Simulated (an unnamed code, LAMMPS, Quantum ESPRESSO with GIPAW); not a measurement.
# Melt-quench, DFT and GIPAW on a model aluminate glass, part 3 of 3

LAMMPS, the unnamed code and Quantum ESPRESSO with GIPAW; PBE.

So far. Step 3 (Field gradients): The largest coupling is 109.8 MHz, on Ba9 (Ba[5]).

### 5. Shieldings

Level of this step: DFT, PBE, plane-wave PAW (pslibrary 1.0.0 recipes), scalar-relativistic, GIPAW shieldings (Quantum ESPRESSO with GIPAW).

Linear response to a magnetic field of long wavelength gives the induced current, and from it the shielding tensor of every atom at once.

The input, nmr.in:

```
&inputgipaw
  job = 'nmr'
  prefix = 'x'
  tmp_dir = './tmp/'
  restart_mode = 'from_scratch'
  verbosity = 'low'
  q_gipaw = 0.01
  spline_ps = .true.
  conv_threshold = 1.0d-12
  use_nmr_macroscopic_shape = .false.
  pawproj(1) = .true.
  pawproj(2) = .true.
  pawproj(3) = .true.
/
```

Run with:

```sh
$ mpirun -np 8 gipaw.x -in nmr.in > nmr.out
```

What it wrote:

```text
[banner, memory and clock lines left out]
[a note of our patched build left out]

     Parallelizing q-star over 1 images

     IMPORTANT: XC functional enforced from input :
     Exchange-correlation= PBE
                           (   1   4   3   4   0   0   0)
     Any further DFT definition will be discarded
     Please, verify this is what you really want

     In Ba.pbe-spn-kjpaw_psl.1.0.0-gipaw.UPF the largest augmentation function (projectors 4 and 5, L = 2) is 15.9 times
     as large as its charge; the limit is 4.5
     Functions over the limit replaced by smooth ones with the moment of the charge, as in the saved run: 4

     Check: negative core charge=   -0.000002
[...]
projs nearly linearly dependent: l=0  n1,n2= 1, 2  s=  0.99046270
[...]
alpha_pv=     51.3771 eV

     spline_ps is .false., expect some extrapolation errors

     q-space interpolation up to    60.00 Rydberg

     GIPAW job: nmr
     NMR macroscopic correction: no
[...]
Computing the magnetic susceptibility     isolve=0    ethr=  0.1000E-11
     Starting from scratch
     k-point #    1 of     4      pool #  1
[...]
End of magnetic susceptibility calculation

     f-sum rule (1st term):
          -163.5794         -0.0021          0.0021
            -0.0015       -163.5607         -0.0070
             0.0011         -0.0073       -163.5616

     f-sum rule (2nd term):
            -1.4551          0.0001          0.0024
             0.0000         -1.4555          0.0070
             0.0027          0.0069         -1.4566

     f-sum rule (should be  -165.0844):
          -165.0344         -0.0020          0.0045
            -0.0014       -165.0162          0.0000
             0.0038         -0.0004       -165.0183

[... susceptibilities left out ...]
     Contributions to the NMR chemical shifts: -------------------------------

     Macroscopic shape contribution in ppm:                    0.00
             0.0000          0.0000          0.0000
             0.0000          0.0000          0.0000
             0.0000          0.0000          0.0000

     Core contribution in ppm:

     Atom  1  Al  pos: (  0.551592  0.654593  0.825483)  core sigma:         766.76
     Atom  2  Al  pos: (  0.382398  0.342637  0.941713)  core sigma:         766.76
     Atom  3  Al  pos: (  0.074973  0.041494  0.818835)  core sigma:         766.76
     Atom  4  Al  pos: (  0.213638  0.734566  0.134946)  core sigma:         766.76
     Atom  5  Al  pos: (  0.696184  0.228988  0.671050)  core sigma:         766.76
     Atom  6  Al  pos: (  0.804981  0.802239  1.032004)  core sigma:         766.76
     Atom  7  Al  pos: (  0.525888  0.016432  0.144419)  core sigma:         766.76
     Atom  8  Al  pos: (  0.368399  0.915233  0.523525)  core sigma:         766.76
     Atom  9  Ba  pos: (  0.915992  0.342789  0.178274)  core sigma:        6129.78
     Atom 10  Ba  pos: (  0.826382  0.844710  0.476048)  core sigma:        6129.78
     Atom 11  Ba  pos: (  0.076169  0.526906  0.658106)  core sigma:        6129.78
     Atom 12  Ba  pos: (  0.496138  0.469329  0.371480)  core sigma:        6129.78
     Atom 13  O   pos: (  0.820372  0.353320  0.512411)  core sigma:         271.07
     Atom 14  O   pos: (  0.180979  0.247396  0.871756)  core sigma:         271.07
     Atom 15  O   pos: (  0.451261  0.235935  0.124382)  core sigma:         271.07
     Atom 16  O   pos: (  0.759276  0.013829  0.188992)  core sigma:         271.07
     Atom 17  O   pos: (  0.355416  0.883412  0.276275)  core sigma:         271.07
[...]
Atom 28  O   pos: (  0.138048  0.589750  0.305592)  core sigma:         271.07

     Bare contribution in ppm:

     Atom  1  Al  pos: (  0.551592  0.654593  0.825483)  bare sigma:         -18.39
[...]
Atom  2  Al  pos: (  0.382398  0.342637  0.941713)  bare sigma:         -19.16
[...]
Atom  4  Al  pos: (  0.213638  0.734566  0.134946)  Total sigma:         486.63
[...]
Al      4    anisotropy:     42.78    eta:    0.3664
[...]
Atom  5  Al  pos: (  0.696184  0.228988  0.671050)  Total sigma:         481.10
[...]
Al      5    anisotropy:     22.71    eta:    0.9249
[...]
Atom  6  Al  pos: (  0.804981  0.802239  1.032004)  Total sigma:         511.37
[...]
Al      6    anisotropy:     41.82    eta:    0.9862
[...]
Atom  7  Al  pos: (  0.525888  0.016432  0.144419)  Total sigma:         479.57
[...]
Al      7    anisotropy:     35.53    eta:    0.4898
[...]
Atom  8  Al  pos: (  0.368399  0.915233  0.523525)  Total sigma:         486.02
[...]
Al      8    anisotropy:     40.26    eta:    0.7628
[...]
Atom  9  Ba  pos: (  0.915992  0.342789  0.178274)  Total sigma:        4886.50
[...]
Ba      9    anisotropy:   -352.61    eta:    0.8731
[...]
Atom 10  Ba  pos: (  0.826382  0.844710  0.476048)  Total sigma:        4862.39
[...]
Ba     10    anisotropy:    373.00    eta:    0.6100
[...]
Atom 11  Ba  pos: (  0.076169  0.526906  0.658106)  Total sigma:        4894.18
[...]
Ba     11    anisotropy:   -402.37    eta:    0.7611
[...]
Atom 12  Ba  pos: (  0.496138  0.469329  0.371480)  Total sigma:        4736.24
[...]
Ba     12    anisotropy:   -264.28    eta:    0.5839
[...]
Atom 13  O   pos: (  0.820372  0.353320  0.512411)  Total sigma:         -48.94
[...]
O      13    anisotropy:    157.46    eta:    0.6635
[...]
Atom 14  O   pos: (  0.180979  0.247396  0.871756)  Total sigma:         141.85
[...]
O      14    anisotropy:     40.40    eta:    0.9317
[...]
Atom 15  O   pos: (  0.451261  0.235935  0.124382)  Total sigma:         151.73
[...]
O      15    anisotropy:     95.01    eta:    0.1968
[...]
Atom 16  O   pos: (  0.759276  0.013829  0.188992)  Total sigma:          50.55
[...]
O      16    anisotropy:   -125.92    eta:    0.7042
[...]
Atom 17  O   pos: (  0.355416  0.883412  0.276275)  Total sigma:         197.46
[...]
O      17    anisotropy:    -33.43    eta:    0.3022
[...]
Atom 18  O   pos: (  0.744034  0.634485  0.195950)  Total sigma:         -79.91
[...]
O      18    anisotropy:   -135.95    eta:    0.2394
[...]
Atom 19  O   pos: (  0.344598  0.579693  0.978120)  Total sigma:         167.06
[...]
O      19    anisotropy:    -52.62    eta:    0.6650
[...]
Atom 20  O   pos: (  0.151456  0.931971  0.616397)  Total sigma:         171.72
[...]
O      20    anisotropy:     41.69    eta:    0.4390
[...]
Atom 21  O   pos: (  0.536522  0.099324  0.545735)  Total sigma:         163.82
[...]
O      21    anisotropy:     39.38    eta:    0.9705
[...]
Atom 22  O   pos: (  0.799112  0.668877  0.822935)  Total sigma:          55.92
[...]
O      22    anisotropy:   -117.72    eta:    0.9435
[...]
Atom 23  O   pos: (  0.465420  0.716419  0.610263)  Total sigma:         123.42
[...]
O      23    anisotropy:   -101.14    eta:    0.7384
[...]
Atom 24  O   pos: (  0.553081  0.860665  0.956531)  Total sigma:         155.20
[...]
O      24    anisotropy:    -30.87    eta:    0.1743
[...]
Atom 25  O   pos: (  0.051204  0.862433 -0.001691)  Total sigma:         193.00
[...]
O      25    anisotropy:     37.17    eta:    0.2709
[...]
Atom 26  O   pos: (  0.551401  0.392165  0.781818)  Total sigma:         179.75
[...]
O      26    anisotropy:     38.98    eta:    0.4124
[...]
Atom 27  O   pos: (  0.849440  0.098297  0.798007)  Total sigma:         167.57
[...]
O      27    anisotropy:     38.90    eta:    0.5419
[...]
Atom 28  O   pos: (  0.138048  0.589750  0.305592)  Total sigma:          -0.68
[...]
O      28    anisotropy:    -89.52    eta:    0.3621
[...]
```

This build of gipaw.x prints that it isn't audited and that its numbers are no references by themselves.

The f-sum rule, a check on cutoff and mesh, is missed by at most 0.068 electrons on its diagonal, or 0.002 an atom.

### 6. Sites, surroundings and shifts

To read the numbers as a spectroscopist would, each atom is sorted by its first and second neighbours.

Shifts follow from reference lines fitted to measured solids with this functional and these files. 27Al: δ = (560.1 − σ) / 0.902, zero at aqueous Al3+, fitted to 7 measured sites in Al2O3, Al2PO4(OH)3, Al2SiO5, AlOOH, AlPO4 and Na2Al2B2O7, with a scatter of 4.0 ppm (standard error over the points kept). Those crystals were relaxed in atoms and cell by the unnamed code on the PAW set used for this model (soft_1). The σ that goes into the line is σ_iso plus the shape term of a spherical sample, 8.5 ppm here. Of the shifts, some of 27Al (fitted from 12.6 to 70.3 ppm) lie beyond the fitted range, where the error can exceed the scatter.

The shieldings hold no macroscopic shape term. Neighbours count within bond cut-offs, each next neighbour once, also across a shared edge; Qn counts bridges to any network cation, and angles are those at anions between two network cations; modifiers count anions within a fixed reach (Li 2.6, Na and Ca 3.0, Sr 3.2, Ba 3.4, K 3.45 Å to O), and bonds to H stay out of an anion's mean; (×n) marks like atoms. Qn is a tetrahedron with n bridging anions; a number in brackets is a coordination number. C_Q is for 27Al, 17O and 137Ba.

```
atom       surroundings                                             further  mean bond (Å)  bridge angle (°)  σ_iso (ppm)  span (ppm)  δ_iso (ppm)  C_Q (MHz)   η_Q
 Al1              Al[5]  next 6 Al (an anion bridges three) (a shared edge)          1.887               113        512.1        73.1         43.7       4.99  0.75
 Al2              Al[4]  next 5 Al (an anion bridges three) (a shared edge)          1.761               136        473.2        51.7         86.8       9.52  0.02
 Al3              Al[4]                  next 5 Al (an anion bridges three)          1.793               141        484.8        18.2         74.0      -3.70  0.96
 Al4              Al[4]                  next 6 Al (an anion bridges three)          1.829                 -        486.6        48.0         72.0      -7.67  0.65
 Al5              Al[4]                  next 4 Al (an anion bridges three)          1.790               150        481.1        29.7         78.1       5.29  0.31
 Al6              Al[5]  next 4 Al (an anion bridges three) (a shared edge)          1.910                92        511.4        55.6         44.6      -8.85  0.65
 Al7              Al[4]  next 5 Al (an anion bridges three) (a shared edge)          1.768               111        479.6        41.3         79.8       9.26  0.62
 Al8              Al[4]                  next 5 Al (an anion bridges three)          1.789               140        486.0        50.5         72.6       7.37  0.96
 Ba9              Ba[5]                                                   -          2.690                 -         4886         455            -     -109.8  0.69
Ba10              Ba[8]                                                   -          2.877                 -         4862         449            -     -106.9  0.15
Ba11              Ba[7]                                                   -          2.869                 -         4894         504            -       46.7  0.44
Ba12              Ba[9]                                                   -          2.909                 -         4736         316            -      -82.9  0.70
 O13  non-bridging Al-O                                           near 3 Ba          1.765                 -        -48.9       192.3            -      -0.98  0.86
 O14   bridging Al-O-Al                                           near 2 Ba          1.756               144        141.8        53.0            -      -2.31  0.20
 O15   bridging Al-O-Al                                           near 1 Ba          1.727               129        151.7       101.2            -      -2.08  0.52
 O16   bridging Al-O-Al                                           near 2 Ba          1.832                92         50.6       155.5            -       1.98  0.79
 O17    O on 3 (AlAlAl)                                           near 1 Ba          1.845                 -        197.5        36.8            -       2.81  0.83
 O18  non-bridging Al-O                                           near 3 Ba          1.802                 -        -79.9       146.8            -      -1.78  0.33
 O19    O on 3 (AlAlAl)                                           near 2 Ba          1.885                 -        167.1        64.3            -      -2.12  0.69
 O20   bridging Al-O-Al                                           near 2 Ba          1.766               133        171.7        47.8            -      -2.26  0.71
 O21   bridging Al-O-Al                                           near 2 Ba          1.779               152        163.8        52.1            -      -2.82  0.18
 O22   bridging Al-O-Al                                           near 2 Ba          1.849                93         55.9       154.7            -       1.86  0.36
 O23   bridging Al-O-Al                                           near 3 Ba          1.780               134        123.4       126.0            -      -2.38  0.63
 O24    O on 3 (AlAlAl)                                                   -          1.860                 -        155.2        32.7            -       2.89  0.60
 O25    O on 3 (AlAlAl)                                                   -          1.902                 -        193.0        40.5            -       3.94  0.60
 O26    O on 3 (AlAlAl)                                           near 1 Ba          1.860                 -        179.8        44.3            -       2.17  0.87
 O27   bridging Al-O-Al                                           near 1 Ba          1.771               147        167.6        45.9            -      -3.36  0.36
 O28  non-bridging Al-O                                           near 4 Ba          1.761                 -         -0.7       100.3            -      -2.03  0.77
```

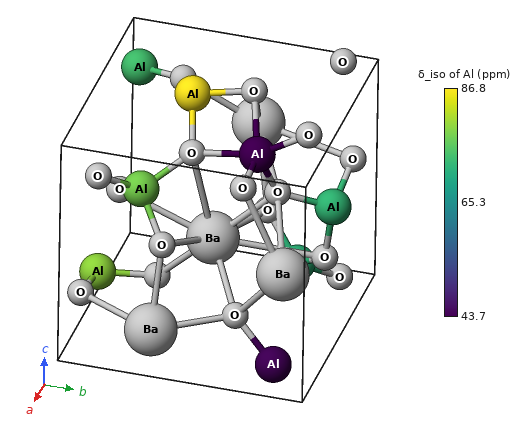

The Al atoms coloured by δ_iso. Bonds to atoms that aren't drawn are left out. Some periodic images of atoms are drawn too.

Gathered by surroundings (P_Q = |C_Q| (1 + η²/3)^½):

```
nucleus       surroundings  atoms  scale  mean (ppm)     range (ppm)  mean P_Q (MHz)
   27Al              Al[4]      6  δ_iso        77.2    72.0 to 86.8            7.60
   27Al              Al[5]      2  δ_iso        44.1    43.7 to 44.6            7.44
    17O  non-bridging Al-O      3  σ_iso       -43.2   -79.9 to -0.7            1.71
    17O   bridging Al-O-Al      8  σ_iso       128.3   50.6 to 171.7            2.48
    17O    O on 3 (AlAlAl)      5  σ_iso       178.5  155.2 to 197.5            3.01
  137Ba              Ba[9]      1  σ_iso        4736               -           89.47
  137Ba              Ba[8]      1  σ_iso        4862               -          107.28
  137Ba              Ba[5]      1  σ_iso        4886               -          118.17
  137Ba              Ba[7]      1  σ_iso        4894               -           48.20
```

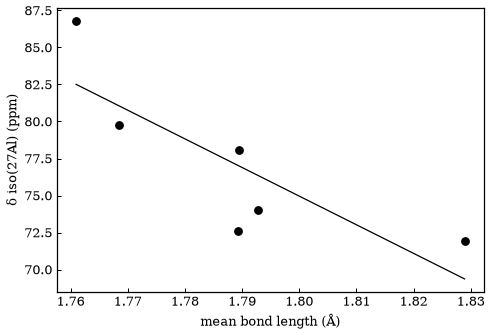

δ_iso of the Al[4] sites against their mean bond length, with a straight-line fit.

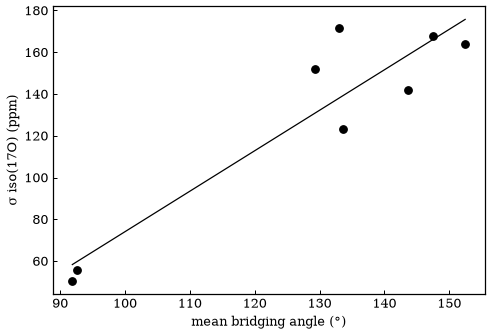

σ_iso of the bridging Al-O-Al sites against their mean bridging angle, with a straight-line fit.

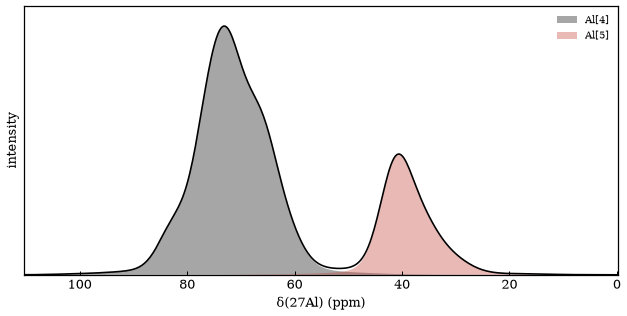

Simulated spectrum: 27Al fast MAS, 23.5 T (260.9 MHz), central transition to second order, lines broadened by 6 ppm; rigid lattice, with dipolar and J couplings and satellite transitions left out. Well-separated maxima, weaker and overlapping ones left out (ppm: height): 73.2: 1.00, 40.7: 0.49.

### 7. Outcome

* non-bridging anions per network cation: 0.38
* 27Al, Al with 4 neighbours: 6 atoms, mean δ_iso 77.2 ppm, mean P_Q 7.60 MHz
* 27Al, Al with 5 neighbours: 2 atoms, mean δ_iso 44.1 ppm, mean P_Q 7.44 MHz
* 17O, non-bridging Al-O: 3 atoms, mean σ_iso -43.2 ppm, mean P_Q 1.71 MHz
* 17O, bridging Al-O-Al: 8 atoms, mean σ_iso 128.3 ppm, mean P_Q 2.48 MHz
* 17O, O on 3 (AlAlAl): 5 atoms, mean σ_iso 178.5 ppm, mean P_Q 3.01 MHz
* 137Ba, Ba with 9 neighbours: 1 atom, mean σ_iso 4736 ppm, mean P_Q 89.47 MHz
* 137Ba, Ba with 8 neighbours: 1 atom, mean σ_iso 4862 ppm, mean P_Q 107.28 MHz
* 137Ba, Ba with 5 neighbours: 1 atom, mean σ_iso 4886 ppm, mean P_Q 118.17 MHz
* 137Ba, Ba with 7 neighbours: 1 atom, mean σ_iso 4894 ppm, mean P_Q 48.20 MHz

In words: The 28 atoms fall into 9 classes of surroundings; 27Al covers δ_iso 43.7 to 86.8 ppm over Al[4] and Al[5]. Higher coordination shields Al: the mean shift drops by 33 ppm for each further neighbour. Non-bridging oxygens have smaller couplings than bridging ones (mean P_Q 1.7 against 2.5 MHz), as their bonds to the modifiers are more ionic. Over the 6 sites of class Al[4], δ_iso falls with the mean bond length, by 1.9 ppm for each 0.01 Å (correlation -0.82; few points, so a rough guide). Over the 8 sites of class bridging Al-O-Al, σ_iso rises with the mean bridging angle, by 1.9 ppm for each degree (correlation +0.93; few points, so a rough guide). The cell grew by 6.1 % in volume. The shares of structural units belong to this one small cell, cooled at 20 K/ps, and are not those of a real glass; strain and the lack of motion tend to raise C_Q of tetrahedral and modifier sites. Non-bridging oxygen on aluminium is rare in real glasses unless modifiers are in large excess, and a fast quench makes more of it. In tests on four oxide crystals this set-up gave field gradients 4 to 9 % above those of a second PAW code at oxygen, and 6 % below at Al in corundum. Spin-orbit coupling is missing, which matters for the heavy atoms and their light neighbours. Semilocal functionals place the empty d states of Ba too low, which deshields neighbouring O and F too much. The k mesh (2×2×2, shifted) is coarse and was not converged for this cell.

[Banner, clock, file and message-heading lines were taken out of the pw.x and gipaw.x logs.]

[Logs are printed without paths, hosts, clocks, repeated set-up lines and the standing remarks that a program may print on its own settings, such as how far it seeks lower states.]

[Hosts, paths, dates, database ids (printed as entryN), source tags and the programs' standing remarks are cut or masked in the printed files.]

[Where a shifted k mesh is named, it is that of the shielding runs; field gradients and relaxations by the unnamed code can have run on the unshifted mesh.]

[This study's Quantum ESPRESSO runs used a patched development version (8.0dev).]
